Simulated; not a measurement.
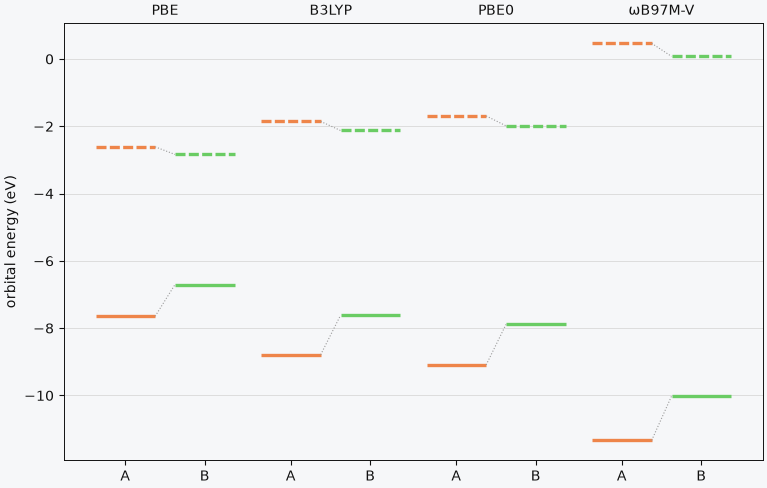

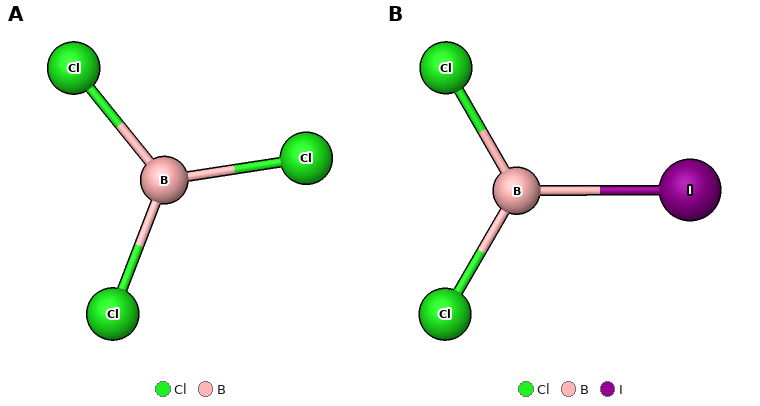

One change: A, BCl₃ (SMILES ClB(Cl)Cl), becomes B, BICl₂ (SMILES ClB(Cl)I). Cl on B is replaced by I. HOMO (solid) and LUMO (dashed) computed in def2-TZVPP at PBE0-D4/def2-TZVP geometries, both minima by their frequencies, gas phase. Empty levels above zero depend strongly on the basis.

> What does the change do to HOMO and LUMO?

PBE: the HOMO rises by 0.94 eV, the LUMO falls by 0.23 eV, and the separation goes from 5.04 to 3.87 eV. B3LYP: the HOMO rises by 1.17 eV, the LUMO falls by 0.27 eV, and the separation goes from 6.94 to 5.49 eV. PBE0: the HOMO rises by 1.20 eV, the LUMO falls by 0.30 eV, and the separation goes from 7.40 to 5.90 eV. ωB97M-V: the HOMO rises by 1.31 eV, the LUMO falls by 0.39 eV, and the separation goes from 11.80 to 10.10 eV.

> Do the functionals agree on the effect?

They agree on the direction for both levels; the HOMO shift lies between 0.94 and 1.31 eV and the LUMO shift between −0.39 and −0.23 eV, while the separations themselves differ by up to 6.8 eV between functionals.

Note: core potentials past krypton; spin-orbit coupling is left out, and with I it can shift these values.
